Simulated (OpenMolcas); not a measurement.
**Single-point calculation, with input and output: SiH4 (charge +1)**

- system: SiH4, charge +1, multiplicity 2
- method: CASPT2/STO-3G (OpenMolcas 26.06)

The geometry is that of the parent species in another charge or spin state. The geometry comes from this level: GFN2-xTB.

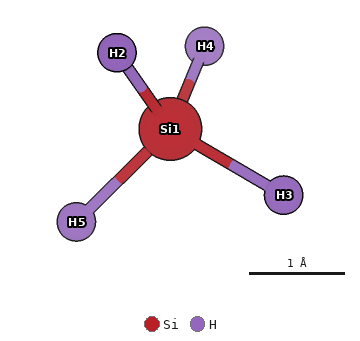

*The structure (ball-and-stick view, seen at a tilt; atoms are numbered from 1 in the order of the input).*

## Summary

| quantity | value |
| --- | --- |
| outcome | converged |
| total energy | −287.561201 hartree |
| CASSCF energy | −287.530766 hartree |
| basis functions | 13 |
| hardware | 1 thread of Arm Neoverse V1, 24 GiB of memory available, shared host |
| wall time | 1.8 s |
| peak memory | 0.37 GiB |

## Input file
```
&GATEWAY
 BasLib
 $CurrDir
 Coord
 5
 angstrom
 Si       0.000060      -0.000040       0.000090
 H        0.011300      -0.019430       1.460880
 H        1.373450       0.011260      -0.497760
 H       -0.696580       1.196700      -0.465720
 H       -0.688230      -1.188490      -0.497490
 Basis
 STO-3G
 Group
 NoSym

&SEWARD

&RASSCF
 FileOrb
 $CurrDir/step2.RasOrb
 Spin
 2
 Nactel
 3 0 0
 Inactive
 7
 Ras2
 3
 OrbListing
 Nothing
 OrbAppear
 Compact

&CASPT2
 Imaginary
 0.1
 Frozen
 5
```

Command:
```bash
export MOLCAS_MEM=1860
pymolcas step3.input > step3.log
```

## The program's output
```
--- Start Module: gateway ---

                                              &GATEWAY

                       available to each process: 1.9 GB of memory, 1 thread

 Basis Set     1 Label: SI.STO-3G
 Basis set is read from library:.
 basistype.tbl is not found

 Basis Set     2 Label: H.STO-3G
 Basis set is read from library:.
 basistype.tbl is not found

++    Symmetry information:
      ---------------------

                    Character Table for C1

                             E
                    a        1  x, y, xy, Rz, z, xz, Ry, yz, Rx, I
--

++    Basis set information:
      ----------------------

      Basis set label: SI.STO-3G.........

      Electronic valence basis set:
      ------------------
      Associated Effective Charge  14.000000 au
      Associated Actual Charge     14.000000 au
      Nuclear Model: Point charge

      Shell  nPrim  nBasis  Cartesian Spherical Contaminant
         s       9       3        X
         p       6       2        X

      Basis set label: H.STO-3G.........

      Electronic valence basis set:
      ------------------
      Associated Effective Charge   1.000000 au
      Associated Actual Charge      1.000000 au
      Nuclear Model: Point charge

      Shell  nPrim  nBasis  Cartesian Spherical Contaminant
         s       3       1        X
--

++    Molecular structure info:
      -------------------------

                    ************************************************
                    **** Cartesian Coordinates / bohr, angstrom ****
                    ************************************************

     Center  Label                x              y              z                     x              y              z
        1      SI1              0.000113      -0.000076       0.000170              0.000060      -0.000040       0.000090
        2      H2               0.021354      -0.036717       2.760663              0.011300      -0.019430       1.460880
        3      H3               2.595444       0.021278      -0.940630              1.373450       0.011260      -0.497760
        4      H4              -1.316345       2.261435      -0.880083             -0.696580       1.196700      -0.465720
        5      H5              -1.300566      -2.245921      -0.940120             -0.688230      -1.188490      -0.497490

                    ***************************************
                    *    InterNuclear Distances / bohr    *
                    ***************************************

               1 SI1           2 H2            3 H3            4 H4            5 H5
    1 SI1      0.000000
    2 H2       2.760818        0.000000
    3 H3       2.760671        4.508756        0.000000
    4 H4       2.760859        4.508434        4.508222        0.000000
    5 H5       2.760386        4.508198        4.507670        4.507783        0.000000

                    *******************************************
                    *    InterNuclear Distances / angstrom    *
                    *******************************************

               1 SI1           2 H2            3 H3            4 H4            5 H5
    1 SI1      0.000000
    2 H2       1.460962        0.000000
    3 H3       1.460884        2.385931        0.000000
    4 H4       1.460984        2.385761        2.385648        0.000000
    5 H5       1.460734        2.385635        2.385356        2.385416        0.000000

                    **************************************
                    *    Valence Bond Angles / degree    *
                    **************************************
                          Atom centers                 Phi
                      2 H2       1 SI1      3 H3       109.49
                      2 H2       1 SI1      4 H4       109.47
                      2 H2       1 SI1      5 H5       109.48
                      3 H3       1 SI1      4 H4       109.47
                      3 H3       1 SI1      5 H5       109.46
                      4 H4       1 SI1      5 H5       109.46
--

            Nuclear Potential Energy             21.61574694 au

--- Stop Module: gateway /rc=_RC_ALL_IS_WELL_ ---

--- Start Module: seward ---

                                              &SEWARD

                       available to each process: 1.9 GB of memory, 1 thread

               SEWARD will generate:
                  Multipole Moment integrals up to order  2
                  Kinetic Energy integrals
                  Nuclear Attraction integrals (point charge)
                  One-Electron Hamiltonian integrals
                  Velocity integrals
                  Orbital angular momentum around (  0.0001  -0.0001   0.0001 )
                  Velocity quadrupole around (  0.0001  -0.0001   0.0001 )
                  Two-Electron Repulsion integrals

                   Integrals are discarded if absolute value <: 1.00E-14
                   Integral cutoff threshold is set to       <: 1.00E-16

            Nuclear Potential Energy             21.61574694 au

      Basis set specifications :
      Symmetry species         a
      Basis functions           13

--- Stop Module: seward /rc=_RC_ALL_IS_WELL_ ---

--- Start Module: rasscf ---

                                              &RASSCF

                       available to each process: 1.9 GB of memory, 1 thread

      Header of the ONEINT file:
      --------------------------

      OrdInt status: non-squared

      Cartesian coordinates in angstrom:
      -----------------------------------------------------
      No.  Label        X            Y            Z
      -----------------------------------------------------
       1   SI1        0.00006000  -0.00004000   0.00009000
       2   H2         0.01130000  -0.01943000   1.46088000
       3   H3         1.37345000   0.01126000  -0.49776000
       4   H4        -0.69658000   1.19670000  -0.46572000
       5   H5        -0.68823000  -1.18849000  -0.49749000
      -----------------------------------------------------
      Nuclear repulsion energy =   21.61574694

++    Wave function specifications:
      -----------------------------

      Number of closed shell electrons          14
      Number of electrons in active shells       3
      Max number of holes in RAS1 space          0
      Max nr of electrons in RAS3 space          0
      Number of inactive orbitals                7
      Number of active orbitals                  3
      Number of secondary orbitals               3
      Spin quantum number                      0.5
      State symmetry                             1
--

++    Orbital specifications:
      -----------------------

      Symmetry species                           1
                                                 a
      Frozen orbitals                            0
      Inactive orbitals                          7
      Active orbitals                            3
      RAS1 orbitals                              0
      RAS2 orbitals                              3
      RAS3 orbitals                              0
      Secondary orbitals                         3
      Deleted orbitals                           0
      Number of basis functions                 13
--

++    CI expansion specifications:
      ----------------------------

      Number of CSFs                             8
      Number of determinants                     9
      Number of root(s) required                 1
      Root chosen for geometry opt.              1
      CI root used                               1

      highest root included in the CI            1
      max. size of the explicit Hamiltonian      8
--

++    Optimization specifications:
      ----------------------------

      RASSCF algorithm: Conventional
      Maximum number of macro iterations       200
      Maximum number of SX iterations          100
      Threshold for RASSCF energy            1.000E-08
      Threshold for max MO rotation          1.000E-01
      Threshold for max BLB element          1.000E-04
      Level shift parameter                  5.000E-01
      Make Quasi-Newton update
--

      The MO-coefficients are taken from the file:
      step2.RasOrb
      Title: RASSCF average (pseudo-natural) orbitals

      Total molecular charge    1.00

      ************************************************************************************************************************
      *                                            Wave function control section                                             *
      ************************************************************************************************************************

                                         RASSCF iterations: Energy and convergence statistics
                                         ----------------------------------------------------

          iter iter root      energy       change     param      element    value   shift minimum  type update hh:mm:ss
 Nr of preliminary CI iterations:   1
        1   1    4    1  -287.53076611    0.00E+00  -5.21E-05    8  12 1 -1.56E-05   0.41   0.00    SX    NO    0:00:00
        2   1    3    1  -287.53076611   -1.64E-09  -2.67E-05    7   9 1 -8.92E-06   0.41   0.00    SX    NO    0:00:00
        3   1    3    1  -287.53076611   -7.67E-10  -1.78E-05    7   9 1 -7.75E-06   0.41   0.00    SX    NO    0:00:00
        4   1    3    1  -287.53076611   -4.69E-10  -1.61E-05    7   9 1 -6.70E-06   0.41   0.00    SX    NO    0:00:00
      Convergence after  4 iterations
        5   1    3    1  -287.53076611   -3.26E-10  -1.61E-05    7   9 1 -5.78E-06   0.41   0.00    SX    NO    0:00:00

      ************************************************************************************************************************
                                                      Wave function printout:
                       occupation of active orbitals, and spin coupling of open shells (u,d: Spin up or down)
      ************************************************************************************************************************

      Note: transformation to natural orbitals
      has been made, which may change the order of the CSFs.

      printout of CI-coefficients larger than  0.05 for root  1
      energy=    -287.530766
      conf/sym  111     Coeff  Weight
             1  2u0  -0.99122 0.98252
             5  02u   0.05801 0.00336
             8  0u2  -0.10481 0.01098

      Natural orbitals and occupation numbers for root  1
      sym 1:   1.968223   1.002550   0.029228

      ************************************************************************************************************************
      *                                                    Final results                                                     *
      ************************************************************************************************************************

++    Final optimization conditions:
      ------------------------------

      Average CI energy                            -287.53076611
      RASSCF energy for state  1                   -287.53076611
      Super-CI energy                                -0.00000000
      RASSCF energy change                           -0.00000000
      Max change in MO coefficients              -1.864E-05
      Max non-diagonal density matrix element    -1.609E-05
      Maximum BLB matrix element                 -5.781E-06
      (orbital pair   7,   9 in symmetry   1)
      Norm of electronic gradient            9.847E-06
--

      Final state energy(ies):
      ------------------------

::    RASSCF root number  1 Total energy:   -287.53076611
      Von Neumann Entropy (Root   1) =  0.61127

      Mulliken population analysis for root number:  1
      -----------------------------------------------

++    Molecular charges:
      ------------------

      Mulliken charges per centre
      ---------------------------

                SI1     H2      H3      H4      H5
      Total   13.2280  1.0071  0.7745  0.9833  1.0071

      N-E      0.7720 -0.0071  0.2255  0.0167 -0.0071

      Total electronic charge=   17.000000

      Total            charge=    1.000000
--

      Expectation values of various properties for root number:  1
      -----------------------------------------------------------

++    Molecular properties:
      ---------------------

      Charge (e):
                      =    1.0000
      Dipole Moment (debye):
      Origin of the operator (angstrom)=    0.0001   -0.0000    0.0001
                   X=  1.8935E+00               Y=  1.5076E-01               Z= -7.6669E-01           Total=  2.0484E+00
      Center of Charge (angstrom)
                     X=    0.39426172               Y=    0.03135311               Z=   -0.15954459
      Quadrupole Moment (debye*angstrom):
      Origin of the operator (angstrom)=    0.0001   -0.0000    0.0001
                  XX= -8.5513E+00              XY= -2.2842E-01              XZ= -1.1882E+00              YY= -1.2087E+01
                  YZ= -2.0754E-02              ZZ= -1.1821E+01
      In traceless form (debye*angstrom)
                  XX=  3.4026E+00              XY= -3.4264E-01              XZ= -1.7824E+00              YY= -1.9010E+00
                  YZ= -3.1132E-02              ZZ= -1.5015E+00
--

      Mulliken spin population analysis for root number:  1
      ---------------------------------------------------

++    Molecular charges:
      ------------------

      Mulliken spin population per centre
      ---------------------------

                SI1     H2      H3      H4      H5
      Total    0.1852  0.0178  0.6748  0.1043  0.0179

      Total electronic spin=    1.000000
--

      Average orbitals are written to the RASORB file
      Natural orbitals for root   1 are written to the RASORB.1 file
      Spin density orbitals for root   1 are written to the SPDORB.1 file

--- Stop Module: rasscf /rc=_RC_ALL_IS_WELL_ ---

--- Start Module: caspt2 ---

                                              &CASPT2

                       available to each process: 1.9 GB of memory, 1 thread

 ###############################################################################
 ###    WARNING: User changed nr of frozen orbitals.                         ###
 ###############################################################################

++    Wave function specifications:
      -----------------------------

      Number of closed shell electrons           4
      Number of electrons in active shells       3
      Max number of holes in RAS1 space          0
      Max number of electrons in RAS3 space      0
      Number of inactive orbitals                2
      Number of active orbitals                  3
      Number of secondary orbitals               3
      Spin quantum number                      0.5
      State symmetry                             1
      Number of CSFs                             8
      Number of CASSCF root(s) available         1
      CASPT2 state passed to geometry opt.       1
      A file JOBMIX will be created
      This is a CASSCF or RASSCF reference function
--

++    Orbital specifications:
      -----------------------

      Symmetry species                           1
                                                 a
      Frozen orbitals                            5
      Inactive orbitals                          2
      Active orbitals                            3
      Secondary orbitals                         3
      Deleted orbitals                           0
      Number of basis functions                 13
--

++    CASPT2 specifications:
      ----------------------

      Type of calculation                        SS-CASPT2
      Fock operator                              state-specific
      IPEA shift                                 0.25
      Real shift                                 0.00
      Imaginary shift                            0.10
      The input orbitals will be transformed to quasi-canonical
--

--------------------------------------------------------------------------------
 Estimated memory requirements:
  POLY3 :                   250248
  RHS:                      250668
  SIGMA :                   250432
  PRPCTL:                        0
 Available workspace:    232491056

++ CASPT2 computation for group   1

********************************************************************************
 Multi-State initialization phase begins for group   1
--------------------------------------------------------------------------------
********************************************************************************
 Compute H0 matrices for state    1
--------------------------------------------------------------------------------
--------------------------------------------------------------------------------
 H0 matrices have been computed.

********************************************************************************
  CASPT2 EQUATION SOLUTION
--------------------------------------------------------------------------------

  Total nr of CASPT2 parameters:
   Before reduction:         420
   After  reduction:         291

 Variance of |WF0>:       0.0584865072

 The contributions to the second order correlation energy in atomic units.
-----------------------------------------------------------------------------------------------------------------------------
  IT.      VJTU        VJTI        ATVX        AIVX        VJAI        BVAT        BJAT        BJAI        TOTAL       RNORM
-----------------------------------------------------------------------------------------------------------------------------
   1    -0.000363   -0.000183   -0.001542   -0.002872   -0.002624   -0.000685   -0.003316   -0.018614   -0.030199    0.001889
   2    -0.000364   -0.000184   -0.001548   -0.002911   -0.002635   -0.000697   -0.003336   -0.018669   -0.030345    0.000154
   3    -0.000365   -0.000184   -0.001547   -0.002912   -0.002637   -0.000697   -0.003334   -0.018668   -0.030344    0.000020
   4    -0.000365   -0.000184   -0.001547   -0.002912   -0.002636   -0.000697   -0.003334   -0.018668   -0.030343    0.000001
-----------------------------------------------------------------------------------------------------------------------------

  FINAL CASPT2 RESULT:

      Reference energy:        -287.5307661125
      E2 (Non-variational):      -0.0303428524
      Shift correction:          -0.0000924457
      E2 (Variational):          -0.0304352981
      Total energy:            -287.5612014105
      Residual norm:              0.0000001512
      Reference weight:           0.98388

      Contributions to the CASPT2 correlation energy
      Active & Virtual Only:         -0.0022439278
      One Inactive Excited:          -0.0066109154
      Two Inactive Excited:          -0.0214880092

++ Denominators, etc.
--------------------------------------------------------------------------------------------------------------
 Report on small energy denominators, large coefficients, and large energy contributions.
CASE  SYMM ACTIVE-MIX  NON-ACTIVE INDICES          DENOMINATOR     RHS VALUE       COEFFICIENT     CONTRIBUTION
VJTU     1  Mu1.0001  In1.007                       0.14273078      0.00000534     -0.00001376     -0.00000000
ATVX     1  Mu1.0003  Se1.011                       1.15296587      0.03454818     -0.02657986     -0.00091829
AIVX     1  Mu1.0003  In1.006 Se1.011               1.37115845      0.04841689     -0.03396494     -0.00164448
BJATP    1  Mu1.0002  In1.007 Se1.013 Se1.012       1.98223054     -0.05793675      0.03149641     -0.00182480
BJAIP    1  Se1.013 In1.006 Se1.013 In1.006         2.39567829      0.07203948     -0.03107703     -0.00223877
BJAIP    1  Se1.011 In1.006 Se1.012 In1.007         2.08089409     -0.05312714      0.02650714     -0.00140825
BJAIP    1  Se1.012 In1.006 Se1.013 In1.007         2.16141479     -0.09685084      0.04625406     -0.00447974
BJAIP    1  Se1.012 In1.007 Se1.012 In1.007         1.92715129      0.09287374     -0.04806283     -0.00446377
BJAIP    1  Se1.013 In1.007 Se1.013 In1.007         1.95031531      0.07481115     -0.03818821     -0.00285690
--

   (Skipping property calculation,
    use PROP keyword to activate)
--

  Total CASPT2 energies:
::    CASPT2 Root  1     Total energy:   -287.56120141

  A NEW JOBIPH FILE NAMED 'JOBMIX' IS PREPARED.
********************************************************************************
--- Stop Module: caspt2 /rc=_RC_ALL_IS_WELL_ ---

.##################.
.# Happy landing! #.
.##################.

    Timing: Wall=1.54 User=1.12 System=0.42
```
